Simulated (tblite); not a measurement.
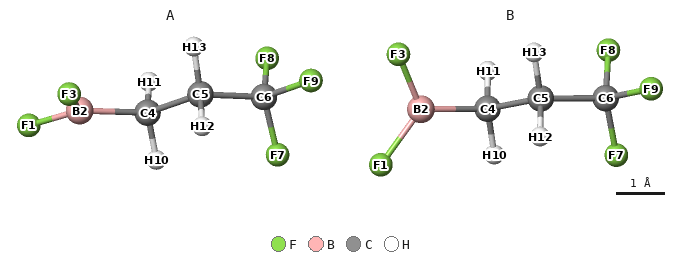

Two geometries of C₃H₄BF₅, drawn at one scale. One is the start of a relaxation, the other its converged end. Style: ball-and-stick. Shown from a free direction.

Theory: GFN2-xTB geometry optimisation, gas phase in tblite. 

Q: Which one is relaxed?

A: Structure A is the relaxed one. After 97 geometry steps the energy has fallen by 20.7 kcal/mol. The largest move after the best rigid fit is that of F1, 1.07 Å. Largest moves by element: F 1.07 Å, H 0.25 Å, C 0.10 Å, B 0.05 Å. Among the contacts that change: F1–B2 1.458 → 1.313 Å, B2–F3 1.436 → 1.315 Å, C6–F8 1.389 → 1.342 Å, C6–F7 1.381 → 1.342 Å. Among the angles between lasting bonds that change: F1–B2–F3 119.4° → 114.5°, F7–C6–F8 109.5° → 106.4°, C5–C6–F8 109.5° → 112.5°. Groups turn about B2–C4 by about 60°.

The GFN2-xTB geometry optimisation behind this (13 atoms in its input) took 1.6 s on one thread of Intel Xeon at 2.5 GHz, with a peak memory of 0.18 GiB. The host was shared, so the time is rough.
